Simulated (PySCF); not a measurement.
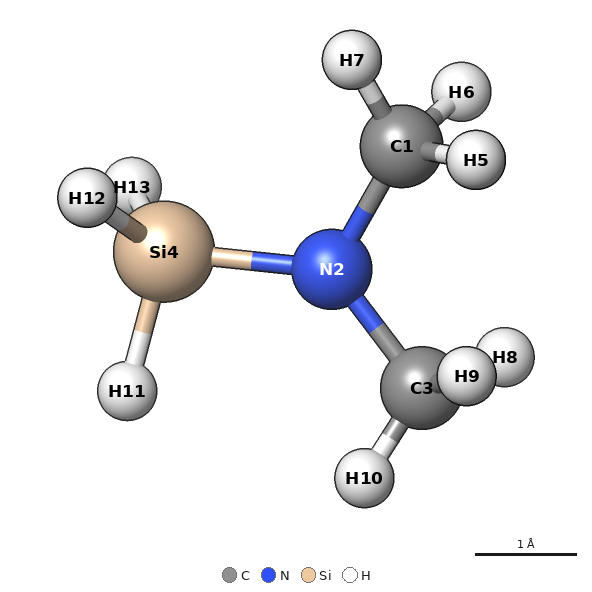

Numbered structure. Geometry: a frame of a GFN2-xTB molecular-dynamics simulation, not a minimum.

Estimate the angles N2–C1–H5, N2–C1–H6, N2–C1–H7, C1–N2–C3, C1–N2–Si4, C3–N2–Si4, N2–C3–H8, N2–C3–H9, N2–C3–H10, N2–Si4–H11, N2–Si4–H12, N2–Si4–H13.

| angle | degrees |
| --- | --- |
| N2–C1–H5 | 115.4 |
| N2–C1–H6 | 114.3 |
| N2–C1–H7 | 124.2 |
| C1–N2–C3 | 112.0 |
| C1–N2–Si4 | 115.2 |
| C3–N2–Si4 | 132.6 |
| N2–C3–H8 | 102.9 |
| N2–C3–H9 | 99.7 |
| N2–C3–H10 | 110.2 |
| N2–Si4–H11 | 99.7 |
| N2–Si4–H12 | 113.6 |
| N2–Si4–H13 | 113.9 |

Timing: the PBE0/pcSseg-1 NMR shielding run behind this (13 atoms in its input) took 16 s (wall time) on one thread (processor not recorded).
